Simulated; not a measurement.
# YV: magnetic states

Aim, for YV: find which magnetic order is lowest.

Program: an electronic-structure code. Level of theory: DFT PBE, scalar-relativistic, plane waves, PAW for the base; runs at other levels say so in their headings and inputs. These are calculated values, not measurements.

### Step 1. Starting point

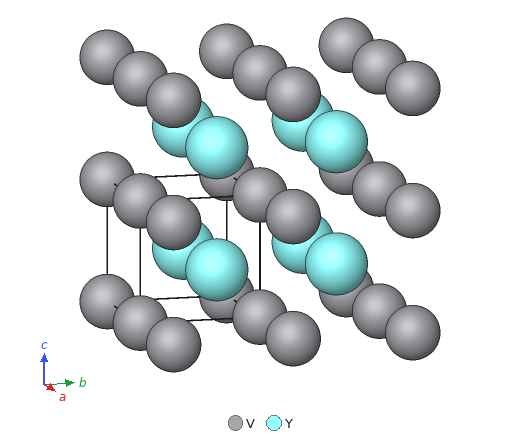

Start, viewed slightly off an axis; vanadium grey, yttrium teal. 2×2×2 cells are drawn. Atoms on the faces are drawn again on the opposite ones.

As a file:

```cif
data_structure
_symmetry_space_group_name_H-M 'Pm-3m'
_symmetry_Int_Tables_number 221
_cell_length_a 3.6156
_cell_length_b 3.6156
_cell_length_c 3.6156
_cell_angle_alpha 90.000
_cell_angle_beta 90.000
_cell_angle_gamma 90.000
_cell_volume 47.27
loop_
_atom_site_label
_atom_site_type_symbol
_atom_site_symmetry_multiplicity
_atom_site_Wyckoff_symbol
_atom_site_fract_x
_atom_site_fract_y
_atom_site_fract_z
_atom_site_occupancy
V1 V 1 a 0.00000 0.00000 0.00000 1
Y1 Y 1 b 0.50000 0.50000 0.50000 1
```

It is the result of an earlier relaxation at this level (volume 23.63 Å³/atom; gap on the mesh: none (metal), site moments up to 2.6 μB).

This is a hypothetical structure, made by putting the elements on a prototype's sites.

### Step 2. Start: no spin polarisation, with r2SCAN

File input.yaml:

```yaml
crystal:
  lattice:
    - [3.6152368082, 0.0, 0.0]
    - [0.0, 3.6152368082, 0.0]
    - [0.0, 0.0, 3.6164416475]
  atoms:
    - { symbol: V, position: [0.0, 0.0, 0.0] }
    - { symbol: "Y", position: [0.5, 0.5, 0.5] }
basis:
  ecutwfc: 500
kpoints:
  mp_grid: { grid: [14, 14, 10] }
hamiltonian:
  xc: r2scan
scf:
  occupations: { method: gaussian, width: 0.1 }
  lower_state_search: "off"
output:
  forces: true
  stress: true
  eigenvalues: true
```

Started as:

```bash
$ dft run input.yaml --threads 1 --pin off --max-ram 2560MiB --backend cpu --events-out ev --progress --plain --runs-dir out
```

Log, cut to the lines that bear on the results:

```text
Warning: RAYON_NUM_THREADS=1 ignored (pool sized by the plan → 1); use --threads N
[...]
Pseudopotentials: kind: paw
Pseudopotential: V, paw, valence charge 13, recommended cutoff 500 eV (meta_gga), V.paw
Pseudopotential: Y, paw, valence charge 11, recommended cutoff 500 eV (meta_gga), Y.paw
Functional definition: r2SCAN
[...]
Crystal: 2 atoms, lattice volume = 47.267 Å³
Basis set: ecut = 500 eV, 1213 PW (Γ), exchange–correlation on 108×108×108 points (64 copies of the dense FFT grid, shifted against one another)
Bands: 16, of which v1, the nominal top of the filled ones, is band 12 counted from 1 (11 counted from 0)
Symmetry: 16 space group operations
[...]
SCF converged after 9 iterations
Free energy (F): -6775.107411 eV
[...]
E sigma→0 (E₀):  -6775.091201 eV
Entropy (-TS):   -0.032418 eV (-16.209 meV/atom)
Fermi energy:    10.976274 eV
[...]
--- Forces (eV/Å), atoms counted from 1 ---
  atom   1  V     -0.00000000    -0.00000000     0.00000000
  atom   2  Y      0.00000000    -0.00000000     0.00000000
[...]
--- Stress (GPa, compression-positive) ---
       -5.422619       0.000000       0.000000
        0.000000      -5.422619       0.000000
        0.000000       0.000000      -5.467139
  P = ⅓ Tr σ = -5.4375 GPa (-54.375 kbar)
--- Band table (eV; the first three rows and the last of 216) ---
  k-point 0: bands = ["-55.8187", "-32.3282", "-28.5044", "-28.5044", "-28.5031", "-11.5708", "-11.5702", "-11.5702", "5.4760", "9.1971", "9.1974", "11.5951", "11.5951", "11.5953", "13.9163", "13.9187"]
[...]
```

Run time: 11 s. Hardware: 1 thread of Intel Xeon 6975P-C (Granite Rapids), shared host; peak memory 0.56 GiB.

This run gives -3387.5456 eV/atom at zero smearing, pressure -5.44 GPa and no gap on the mesh.

### Step 3. Start: ferromagnetic, with r2SCAN

Edit input.yaml of step 2 so:

```diff
@@ -6,3 +6,3 @@
   atoms:
-    - { symbol: V, position: [0.0, 0.0, 0.0] }
+    - { symbol: V, position: [0.0, 0.0, 0.0], spin: 2.0 }
     - { symbol: "Y", position: [0.5, 0.5, 0.5] }
@@ -21 +21,8 @@
   eigenvalues: true
+  populations: true
+  write_density: true
+  write_potential: true
+  elf: true
+  volumetric_format: npy
+magnetization:
+  spin_polarized: true
```

Started as:

```bash
$ dft run input.yaml --threads 1 --pin off --max-ram 2560MiB --backend cpu --events-out ev --progress --plain --runs-dir out
```

Log:

```text
Warning: RAYON_NUM_THREADS=1 ignored (pool sized by the plan → 1); use --threads N
Engine: dft, x86_64-unknown-linux-gnu
[... 4 set-up lines as earlier in the session ...]
  parameter k0 = 0.174
  parameter k1 = 0.065
  parameter a1 = 4.9479
  exchange = r2scan_x(k0 = k0, k1 = k1, a1 = a1)
  correlation = r2scan_c
Crystal: 2 atoms, lattice volume = 47.267 Å³
Basis set: ecut = 500 eV, 1213 PW (Γ), exchange–correlation on 108×108×108 points (64 copies of the dense FFT grid, shifted against one another)
Bands: 17, of which v1, the nominal top of the filled ones, is band 12 counted from 1 (11 counted from 0)
[... 1 set-up line as earlier in the session ...]
Space group: P4/mmm (ITA 123), of the structure as read, at distance tolerance 3.6e-5 Å
Magnetic group: BNS 123.339 (UNI 999), of the structure as read, at distance tolerance 3.6e-5 Å
k-points: 216 of 1960
Non-local potential: V, projectors of the file, l = 0: 3, l = 1: 2, l = 2: 3, l = 3: 1
Non-local potential: Y, projectors of the file, l = 0: 3, l = 1: 2, l = 2: 2, l = 3: 1
PAW form: soft (Blöchl's): semilocal exchange-correlation on the pseudo side does not see the compensation charge
PAW frozen core: V, regenerated for the run's functional (the file was generated under x = pbe(κ = 0.804, μ = 0.2195149727645171), c = pbe(β = 0.06672455060314922))
PAW frozen core: Y, regenerated for the run's functional (the file was generated under x = pbe(κ = 0.804, μ = 0.2195149727645171), c = pbe(β = 0.06672455060314922))
PAW one-centre angular grid: V, 590 points (default); XC on 160 Gauss nodes
PAW one-centre angular grid: Y, 590 points (default); XC on 160 Gauss nodes
Initial density: superposition of atomic densities (chi_scale 0.1, normalization cell)
Starting moments: Σ|m| = 2 μB on 1 of 2 sites
Initial wavefunctions: pseudopotential atomic-orbital guess
Functional: x = r2scan, c = r2scan; τ floored in thin density (d = 2e-4 eV/Å³)
iter 1 solved again at ethr=1.43e-3 eV; its pass at ethr=3.10e-3 eV (dr2=3.43e-1 eV) is discarded
SCF iter   1: F=-6775.887445 eV  HF=-6775.518077 eV  |F-HF|=3.69e-1  |Δ(HF+E_count)|=         —  Δρ=2.52e-2 (↑2.52e-2 ↓1.88e-2)  dr2=3.41e-1  dr2_τ=2.16e-2  dr2_m=1.69e-1  M=3.005 μB ∫|m|=3.009 μB  β_m=1.00  ethr=1.43e-3  ⟨swp⟩=1.0  Hψ=44362  notcnv=0
preconditioner: auto → none  [metal: Δε(μ)=0.002 eV  Ē_g=3.402 eV  σ=0.100 eV  W_gap=0.01  n_scr=6 (ndim 8)  ℏωp=15.3 eV  f_vac=0.000  D(μ)=3.42/eV (n_scr^D=32)  sad-step TF]
SCF iter   2: F=-6775.912847 eV  HF=-6776.051091 eV  |F-HF|=1.38e-1  |Δ(HF+E_count)|=   5.33e-1  Δρ=2.69e-2 (↑2.69e-2 ↓1.05e-2)  dr2=5.82e-1  dr2_τ=4.96e-3  dr2_m=1.02e-1  M=3.585 μB ∫|m|=3.594 μB  β_m=1.00  ethr=1.42e-3  ⟨swp⟩=2.5  Hψ=16163  notcnv=0  defer=2  κ⁻¹=1.0e0(r=1)
SCF iter   3: F=-6776.018441 eV  HF=-6776.095530 eV  |F-HF|=7.71e-2  |Δ(HF+E_count)|=   4.44e-2  Δρ=1.81e-2 (↑1.81e-2 ↓9.98e-3)  dr2=4.51e-1  dr2_τ=1.98e-3  dr2_m=1.16e-2  M=3.737 μB ∫|m|=3.751 μB  β_m=1.00  ethr=1.42e-3  ⟨swp⟩=2.0  Hψ=13148  notcnv=0  defer=54  κ⁻¹=1.5e-1(r=2)
SCF iter   4: F=-6776.133220 eV  HF=-6776.159594 eV  |F-HF|=2.64e-2  |Δ(HF+E_count)|=   6.41e-2  Δρ=1.68e-2 (↑1.68e-2 ↓1.14e-2)  dr2=2.94e-1  dr2_τ=2.60e-3  dr2_m=4.39e-3  M=3.773 μB ∫|m|=3.791 μB  β_m=1.00  ethr=1.42e-3  ⟨swp⟩=2.1  Hψ=11953  notcnv=0  defer=84  κ⁻¹=3.1e-3(r=3)
SCF iter   5: F=-6775.783155 eV  HF=-6776.276793 eV  |F-HF|=4.94e-1  |Δ(HF+E_count)|=   1.17e-1  Δρ=2.57e-2 (↑2.57e-2 ↓1.34e-2)  dr2=7.89e-1  dr2_τ=4.90e-3  dr2_m=1.89e-2  M=3.806 μB ∫|m|=3.833 μB  β_m=1.00  ethr=1.23e-3  ⟨swp⟩=2.0  Hψ=11956  notcnv=0  defer=93  κ⁻¹=2.3e-4(r=4)
SCF iter   6: F=-6776.273108 eV  HF=-6776.283471 eV  |F-HF|=1.04e-2  |Δ(HF+E_count)|=   6.68e-3  Δρ=7.79e-3 (↑5.49e-3 ↓7.79e-3)  dr2=6.83e-2  dr2_τ=1.03e-3  dr2_m=3.23e-3  M=3.785 μB ∫|m|=3.808 μB  β_m=0.30  ethr=1.23e-3  ⟨swp⟩=2.1  Hψ=12926  notcnv=0  defer=98  κ⁻¹=3.9e-5(r=5)
SCF iter   7: F=-6776.322964 eV  HF=-6776.305927 eV  |F-HF|=1.70e-2  |Δ(HF+E_count)|=   2.25e-2  Δρ=6.40e-3 (↑6.40e-3 ↓3.84e-3)  dr2=7.74e-3  dr2_τ=6.78e-4  dr2_m=1.08e-2  M=3.773 μB ∫|m|=3.790 μB  β_m=0.30  ethr=2.84e-4  ⟨swp⟩=2.2  Hψ=13468  notcnv=0  defer=127  κ⁻¹=1.7e-5(r=6)
SCF iter   8: F=-6776.327329 eV  HF=-6776.316859 eV  |F-HF|=1.05e-2  |Δ(HF+E_count)|=   1.09e-2  Δρ=3.63e-3 (↑3.63e-3 ↓2.98e-3)  dr2=3.64e-4  dr2_τ=1.10e-4  dr2_m=4.72e-3  M=3.782 μB ∫|m|=3.800 μB  β_m=1.00  ethr=3.23e-5  ⟨swp⟩=2.0  Hψ=10761  notcnv=0  defer=135  κ⁻¹=5.2e-6(r=7)
SCF iter   9: F=-6776.327697 eV  HF=-6776.326787 eV  |F-HF|=9.10e-4  |Δ(HF+E_count)|=   9.93e-3  Δρ=1.91e-3 (↑1.91e-3 ↓3.97e-4)  dr2=2.39e-3  dr2_τ=3.13e-5  dr2_m=4.53e-4  M=3.802 μB ∫|m|=3.817 μB  β_m=0.30  ethr=1.52e-6  ⟨swp⟩=2.0  Hψ=14405  notcnv=0  defer=136  κ⁻¹=1.4e-6(r=8)
SCF iter  10: F=-6776.327161 eV  HF=-6776.328188 eV  |F-HF|=1.03e-3  |Δ(HF+E_count)|=   1.40e-3  Δρ=2.07e-3 (↑2.07e-3 ↓3.52e-4)  dr2=3.49e-3  dr2_τ=1.29e-5  dr2_m=4.14e-4  M=3.803 μB ∫|m|=3.817 μB  β_m=1.20  ethr=1.52e-6  ⟨swp⟩=1.6  Hψ=9520  notcnv=0  defer=136
Mixer restart at iter 10: flushing history
spin-set hold released at iteration 10 (site moments contracting): the magnetisation degrees of freedom join the quasi-Newton model from the next iteration; the mixer history was flushed
SCF iter  11: F=-6776.328599 eV  HF=-6776.329072 eV  |F-HF|=4.73e-4  |Δ(HF+E_count)|=   8.84e-4  Δρ=1.51e-3 (↑1.51e-3 ↓2.90e-4)  dr2=1.15e-3  dr2_τ=3.50e-5  dr2_m=3.03e-4  M=3.817 μB ∫|m|=3.831 μB  β_m=1.20  ethr=1.52e-6  ⟨swp⟩=2.0  Hψ=14784  notcnv=0  defer=136  κ⁻¹=1.0e0(r=1)
SCF iter  12: F=-6776.329636 eV  HF=-6776.329055 eV  |F-HF|=5.81e-4  |Δ(HF+E_count)|=   1.70e-5  Δρ=3.68e-4 (↑3.68e-4 ↓1.52e-4)  dr2=8.45e-5  dr2_τ=1.22e-6  dr2_m=1.57e-5  M=3.815 μB ∫|m|=3.829 μB  β_m=1.20  ethr=1.52e-6  ⟨swp⟩=2.0  Hψ=12574  notcnv=0  defer=136  κ⁻¹=3.7e-3(r=2)
SCF iter  13: F=-6776.329694 eV  HF=-6776.329429 eV  |F-HF|=2.65e-4  |Δ(HF+E_count)|=   3.75e-4  Δρ=2.27e-4 (↑2.27e-4 ↓1.12e-4)  dr2=4.10e-5  dr2_τ=5.59e-7  dr2_m=3.98e-6  M=3.816 μB ∫|m|=3.830 μB  β_m=1.20  ethr=3.52e-7  ⟨swp⟩=2.1  Hψ=8922  notcnv=0  defer=140  κ⁻¹=4.8e-4(r=3)
SCF iter  14: F=-6776.329744 eV  HF=-6776.329712 eV  |F-HF|=3.11e-5  |Δ(HF+E_count)|=   2.83e-4  Δρ=6.37e-5 (↑6.37e-5 ↓6.35e-5)  dr2=1.71e-6  dr2_τ=1.05e-7  dr2_m=1.13e-7  M=3.816 μB ∫|m|=3.830 μB  β_m=1.20  ethr=1.71e-7  ⟨swp⟩=2.0  Hψ=11958  notcnv=0  defer=140  κ⁻¹=6.6e-5(r=4)
SCF iter  15: F=-6776.329748 eV  HF=-6776.329743 eV  |F-HF|=5.18e-6  |Δ(HF+E_count)|=   3.01e-5  Δρ=4.80e-5 (↑4.80e-5 ↓3.07e-5)  dr2=9.22e-7  dr2_τ=2.49e-8  dr2_m=1.26e-7  M=3.815 μB ∫|m|=3.828 μB  β_m=1.20  ethr=7.10e-9  ⟨swp⟩=2.0  Hψ=12482  notcnv=0  defer=140  κ⁻¹=1.7e-5(r=5)
SCF iter  16: F=-6776.329749 eV  HF=-6776.329748 eV  |F-HF|=5.94e-7  |Δ(HF+E_count)|=   5.69e-6  Δρ=1.75e-5 (↑1.75e-5 ↓1.37e-5)  dr2=8.75e-8  dr2_τ=4.53e-9  dr2_m=1.20e-8  M=3.815 μB ∫|m|=3.828 μB  β_m=1.20  ethr=4.17e-10  ⟨swp⟩=6.5  Hψ=42601  notcnv=0  κ⁻¹=3.3e-6(r=6)
SCF iter  17: F=-6776.329749 eV  HF=-6776.329749 eV  |F-HF|=1.63e-7  |Δ(HF+E_count)|=   4.83e-7  Δρ=5.46e-6 (↑5.46e-6 ↓5.10e-6)  dr2=2.33e-8  dr2_τ=6.66e-10  dr2_m=2.56e-9  M=3.815 μB ∫|m|=3.828 μB  ethr=3.64e-10  ⟨swp⟩=7.8  Hψ=40098  notcnv=0
SCF 1 converged in 17 iterations: F = -6776.329749 eV  dr2 = 2.33e-8
this state was not tested for a lower state beside it, because the mixer in use, unlike msr1, does not test its closes by its own steps (another_mixer; see scf.mixing.algorithm and scf.lower_state_search)
SCF converged after 17 iterations
Magnetization: 3.8146 μB (13.9073 up, 10.0927 down)
Absolute magnetization: 3.8281 μB (∫|ρ↑−ρ↓|, with the PAW one-centre terms)
Spin contamination: 0.0476 ħ² per cell (⟨S²⟩ above its minimum at these occupations)
Per-site moments (μB) at R_I (Å): [(2.861124355072246, 1.2916343394809766), (0.24963465307283333, 1.2916343394809766)]
Free energy (F): -6776.329749 eV
Harris-Foulkes:  -6776.329749 eV  (|F-HF|=1.63e-7)
Internal energy: -6776.323207 eV  (E = F + TS)
E sigma→0 (E₀):  -6776.326478 eV
Entropy (-TS):   -0.006542 eV (-3.271 meV/atom)
Fermi energy:    10.999405 eV
--- Per-component energies (eV) ---
  E_band       = -333.053858
  E_kinetic    = 639.127309
  E_local      = -1797.611524  (includes V_loc(G=0)·N_el)
  E_nonlocal   = 10.273061
  E_hartree    = 727.395315
  E_xc         = -293.012740
  E_vxc        = -404.657474  (∫ρ·V_xc dr)
  E_paw        = -3966.888457  (= ΣΔE_a)
  E_vpaw       = -259.869527  (= ΣTr[D̂ρ^β])
  E_aug_tail   = 0.000185  (compensation charges beyond the density's cutoff)
  E_vtau       = 24.896931  (kinetic-family band-sum trace: ∫τ·v_τ [+ j·A + Jᵃ·Aᵃ] dr)
  E_ewald      = -2095.186623
  E_core_change = -0.419734  (= ΣΔE_core)
  E_smearing   = -0.006542  (= −TS)
  E_closure    = -0.000000  (closes the sum)
  Σ components = -6776.329749   (vs F -6776.329749, Δ=0.00e0)
--- Forces (eV/Å), atoms counted from 1 ---
  atom   1  V     -0.00000000     0.00000000     0.00000000
  atom   2  Y      0.00000000     0.00000000     0.00000000
  max |Σ_I F_I| component: 2.43e-29 eV/Å
--- Stress (GPa, compression-positive) ---
        1.674828       0.000000       0.000000
        0.000000       1.674828       0.000000
        0.000000       0.000000       1.654458
  P = ⅓ Tr σ = 1.6680 GPa (16.680 kbar)
--- Band table (eV; the first three rows and the last of 432) ---
  k-point 0 ↑: bands = ["-56.2096", "-32.5389", "-28.9825", "-28.9810", "-28.9810", "-11.7865", "-11.7861", "-11.7861", "4.9105", "9.0705", "9.0730", "10.4790", "10.4790", "10.4817", "13.9488", "13.9528", "16.4028"]
  k-point 1 ↑: bands = ["-56.2095", "-32.5372", "-28.9840", "-28.9808", "-28.9808", "-11.8194", "-11.7839", "-11.7839", "5.0728", "9.1419", "9.1535", "10.4593", "10.4593", "10.5064", "13.8125", "13.9497", "15.5879"]
  k-point 2 ↑: bands = ["-56.2091", "-32.5326", "-28.9881", "-28.9802", "-28.9802", "-11.9045", "-11.7780", "-11.7780", "5.5411", "9.2820", "9.3961", "10.4114", "10.4114", "10.5726", "13.4280", "13.7846", "14.6135"]
  k-point 215 ↓: bands = ["-53.0953", "-32.3164", "-25.8384", "-25.8369", "-25.8369", "-11.8570", "-11.8570", "-11.8565", "10.8738", "10.8789", "10.8789", "12.6636", "12.6682", "12.6682", "14.5160", "14.5196", "17.6480"]
--- Löwdin populations: 2 sites ---
  site symbol       q [e]    m [muB]
     0      V     12.5977     3.1532
     1      Y     11.1617     0.5157
  spilling = 0.010029 (of n_electrons = 24.000000)
```

Wall time 41 s (1 thread of Intel Xeon 6975P-C (Granite Rapids), shared host); peak memory 0.7 GiB.

Site by site:

```
atom  moment in the atom's sphere (μB)  Löwdin electrons
  V1                              2.86             12.60
  Y2                              0.25             11.16
```

The Löwdin counts miss 0.24 of the 24 electrons, which the atomic orbitals do not span, so they are no charges.

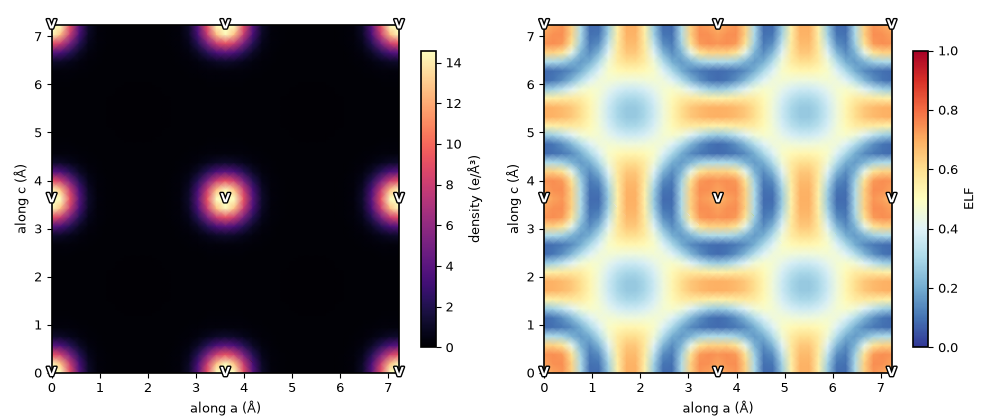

Density (left) and ELF (right) in a lattice plane of the grid's cell (edges 3.62 and 3.62 Å, at 0.000 of the third edge), which holds V. Only atoms in the plane are labelled; the density scale stops at 14.59 e/Å³. Both are smooth fields of the valence electrons: close to the nuclei they are not physical.

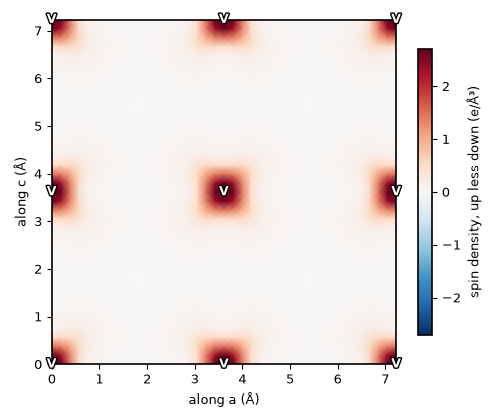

Spin density in a lattice plane of the grid's cell (edges 3.62 and 3.62 Å, at 0.000 of the third edge), which holds V.

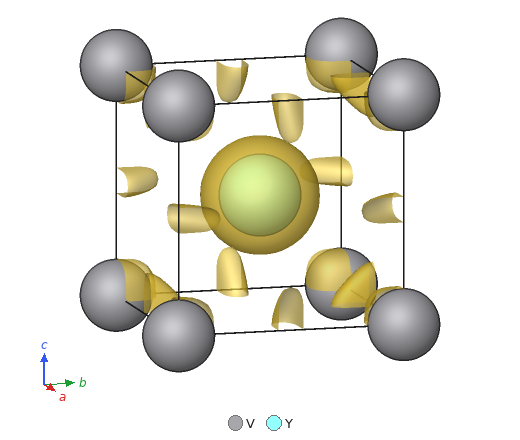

Surface of ELF = 0.63, drawn in one cell.

The highest ELF values outside the cores: 0.69 between the atoms, 1.7 Å from V.

This run gives -3388.1632 eV/atom at zero smearing, pressure 1.67 GPa and no gap on the mesh. Site moments in spheres: V +2.86, Y +0.25 μB; cell moment 3.81 μB. The log warns that the state wasn't tested for a lower one.

(Part 1 of 4 ends here.)
